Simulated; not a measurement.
A series of calculations on ZnH$_{3}$OCl

Part 1: Relaxation

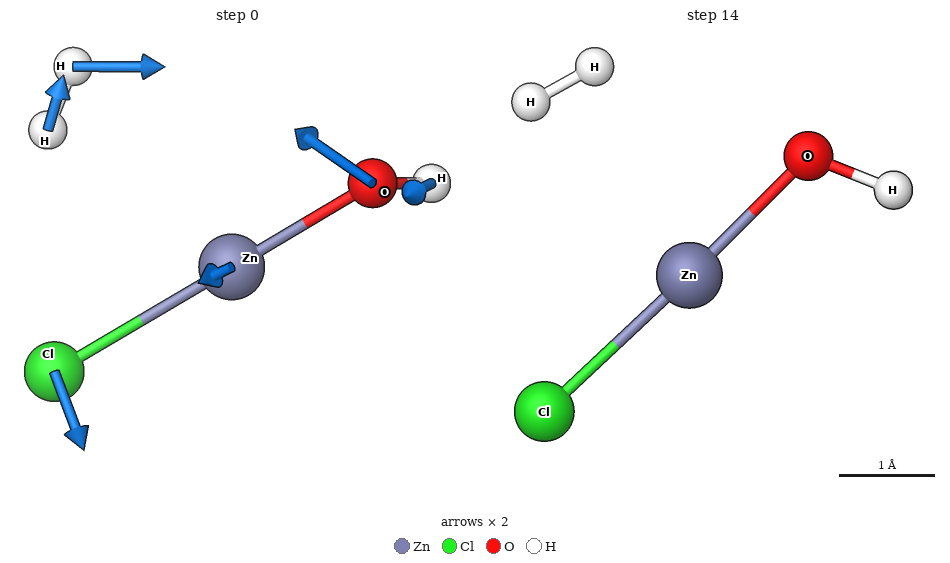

The structure of ZnH₃OCl before (left) and after (right) a relaxation, at one scale. The blue arrows give the displacements, magnified 2 times.

The picture is a ball-and-stick view, seen face on.

The run was meant to prepare an end point of a later path (reaction) calculation, from a guessed geometry; whether the relaxed structure still is that end point isn't judged here.

The calculation used RKS PBE-D4/def2-SVP. (no spin polarisation; force threshold 0.03 eV/Å; at most 50 steps)

Describe what moved and what it gained.

The energy falls by 15.2 kJ/mol in 13 accepted moves (14 points after the start). The largest force component goes from 1.4 to 0.022 eV/Å. The line search rejected the trial step at point 11 of the run, counted from 0. The forces were under the threshold at step 10 (counted from 0), but the run went on from there. The largest move after the best rigid fit is that of the O atom, 0.70 Å. By element the largest moves are O 0.70 Å, H 0.50 Å, Cl 0.46 Å, Zn 0.25 Å. Some distances before and after: Cl–Zn 2.206 → 2.111 Å, H–H 0.724 → 0.772 Å, O–Zn 1.781 → 1.786 Å. Among the angles between lasting bonds that change: Cl–Zn–O 175.3° → 178.1°.

Limits of the set-up: the start holds two separate molecules, 2.5 Å apart at their closest, whose relative position is a soft coordinate.

Part 2: Relaxation

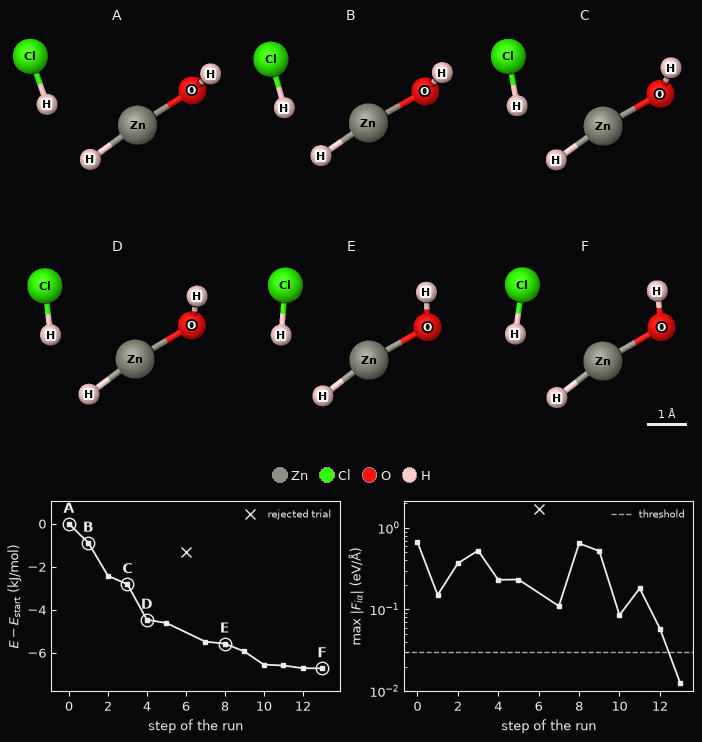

Frames of a relaxation of ZnH₃OCl, marked on the history of the run. The picture is a ball-and-stick view, seen at a tilt.

The run was meant to prepare an end point of a later path (reaction) calculation, from a guessed geometry; whether the relaxed structure still is that end point isn't judged here.

All numbers below come from RKS PBE-D4/def2-SVP. (no spin polarisation; force threshold 0.03 eV/Å; at most 50 steps)

**What happens along the run?**

The atom that moves furthest after the best rigid fit is an H atom (0.70 Å). By element the largest moves are H 0.70 Å, Cl 0.63 Å, O 0.39 Å, Zn 0.15 Å. Near-neighbour distances that change, for instance: Cl–Zn 3.438 → 3.008 Å, Cl–H 1.344 → 1.310 Å, H–Zn 1.560 → 1.539 Å. Among the angles between lasting bonds that change: O–Zn–H 173.6° → 171.3°. After 12 accepted moves (13 points after the start) the energy has fallen by 6.72 kJ/mol. Largest force component: 0.67 eV/Å at the start, 0.013 eV/Å at the end. The line search rejected the trial step at point 6 of the run, counted from 0. From step 0 to 1: the Cl atom moves most (0.19 Å), energy −0.88 kJ/mol. From step 1 to 3: an H atom moves most (0.19 Å), energy −1.93 kJ/mol. From step 3 to 4: an H atom moves most (0.17 Å), energy −1.65 kJ/mol. From step 4 to 8: Cl and H atoms move most (0.18 Å), energy −1.11 kJ/mol. From step 8 to 13: an H atom moves most (0.13 Å), energy −1.15 kJ/mol.

Part 3: Path

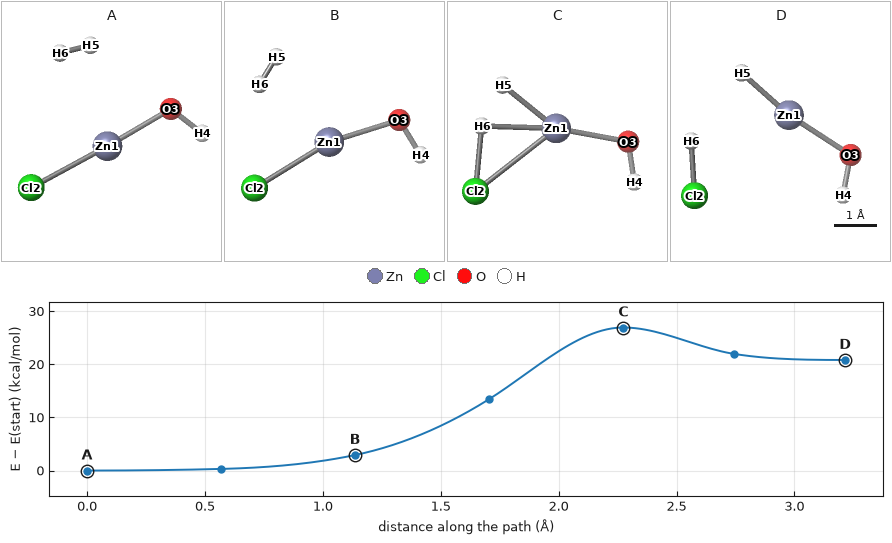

NEB run on ZnH3OCl, made up at the start of ZnHOCl and H₂. Images are numbered from 0 (start) to 6 (end). Frames A to D are images 0, 2, 4, 6. The picture is a ball-and-stick view, seen at a tilt.

Method: RKS PBE-D4/def2-SVP.

Input
```yaml
crystal:
  periodic: [false, false, false]
  atoms:
    - { symbol: Zn, position_ang: [0.285244, -0.141826, 0.32826] }
    - { symbol: Cl, position_ang: [0.958542, 0.175505, 2.303833] }
    - { symbol: O, position_ang: [-0.339956, -0.408249, -1.323775] }
    - { symbol: H, position_ang: [0.364684, -0.485756, -1.99256] }
    - { symbol: H, position_ang: [-2.15297, -0.384437, 0.375471] }
    - { symbol: H, position_ang: [-2.092942, -0.258839, 1.13507] }
basis:
  gaussian: { orbitals: def2-SVP }
hamiltonian:
  xc: pbe
  dispersion: d4
neb:
  order_check: false
  images: 5
  f_tol: 0.05
  max_iterations: 60
  final_atoms:
    - { symbol: Zn, position_ang: [-1.13747505, -0.39161976, -0.46550442] }
    - { symbol: Cl, position_ang: [0.39112806, 0.08855407, 2.07972336] }
    - { symbol: O, position_ang: [0.04055589, -0.46217447, -1.80304056] }
    - { symbol: H, position_ang: [0.95192073, -0.33431237, -1.48142961] }
    - { symbol: H, position_ang: [-2.31500145, -0.36843213, 0.52446179] }
    - { symbol: H, position_ang: [-0.90852618, -0.03561735, 1.97208844] }
  initial_path:
    images:
      - { positions_ang: [[0.285244, -0.141826, 0.32826], [0.958542, 0.175505, 2.303833], [-0.339956, -0.408249, -1.323775], [0.364684, -0.485756, -1.99256], [-2.15297, -0.384437, 0.375471], [-2.092942, -0.258839, 1.13507]] }
      - { positions_ang: [[0.18696212, -0.09220248, 0.21222801], [0.66392634, 0.13240627, 2.39205386], [-0.24925757, -0.27884021, -1.48541096], [0.30750188, -0.6363493, -2.04191246], [-2.01172772, -0.36729687, 0.46077895], [-1.87480305, -0.26131942, 1.2885616]] }
      - { positions_ang: [[0.08868024, -0.04257896, 0.09619602], [0.36931068, 0.08930755, 2.48027472], [-0.15855914, -0.14943142, -1.64704692], [0.25031976, -0.7869426, -2.09126492], [-1.87048545, -0.35015674, 0.5460869], [-1.6566641, -0.26379984, 1.4420532]] }
      - { positions_ang: [[-0.00960163, 0.00704456, -0.01983597], [0.07469502, 0.04620882, 2.56849558], [-0.06786071, -0.02002263, -1.80868288], [0.19313764, -0.9375359, -2.14061739], [-1.72924317, -0.33301661, 0.63139485], [-1.43852515, -0.26628025, 1.59554481]] }
      - { positions_ang: [[-0.38555944, -0.12584354, -0.16839212], [0.1801727, 0.0603239, 2.40557151], [-0.03172185, -0.16740657, -1.8068021], [0.44606534, -0.73646139, -1.92088813], [-1.92449593, -0.34482178, 0.59575049], [-1.26185883, -0.18939262, 1.72105935]] }
      - { positions_ang: [[-0.76151724, -0.25873165, -0.31694827], [0.28565038, 0.07443899, 2.24264743], [0.00441702, -0.31479052, -1.80492133], [0.69899304, -0.53538688, -1.70115887], [-2.11974869, -0.35662696, 0.56010614], [-1.0851925, -0.11250498, 1.84657389]] }
      - { positions_ang: [[-1.13747505, -0.39161976, -0.46550442], [0.39112806, 0.08855407, 2.07972336], [0.04055589, -0.46217447, -1.80304056], [0.95192073, -0.33431237, -1.48142961], [-2.31500145, -0.36843213, 0.52446179], [-0.90852618, -0.03561735, 1.97208844]] }
```

Command:
```bash
dft run input.yaml --threads 2 --pin off --max-ram 3072MiB --backend cpu --events-out ev --progress --plain --runs-dir out
```

What happens along the path, and what is the barrier?

Answer. Breaking: H5–H6 (0.77 → 1.11 at the top → 2.05 Å), Zn1–Cl2 (2.11 → 2.48 at the top → 3.01 Å). Forming: Cl2–H6 (3.30 → 1.57 at the top → 1.31 Å), Zn1–H5 (2.45 → 1.67 at the top → 1.54 Å). The highest point, image 4, lies 26.9 kcal/mol above the start and 6.1 kcal/mol above the end; the end is at +20.8 kcal/mol relative to the start. The band converged in 11 iterations, with a climbing image at the top.

Limits of the set-up: the start holds two separate molecules, 2.5 Å apart at their closest, whose relative position is a soft coordinate.

The run took 52 s on 2 threads of Intel(R) Xeon(R) CPU @ 2.60GHz (Ice Lake), with other jobs on the host, peak memory 0.17 GiB.
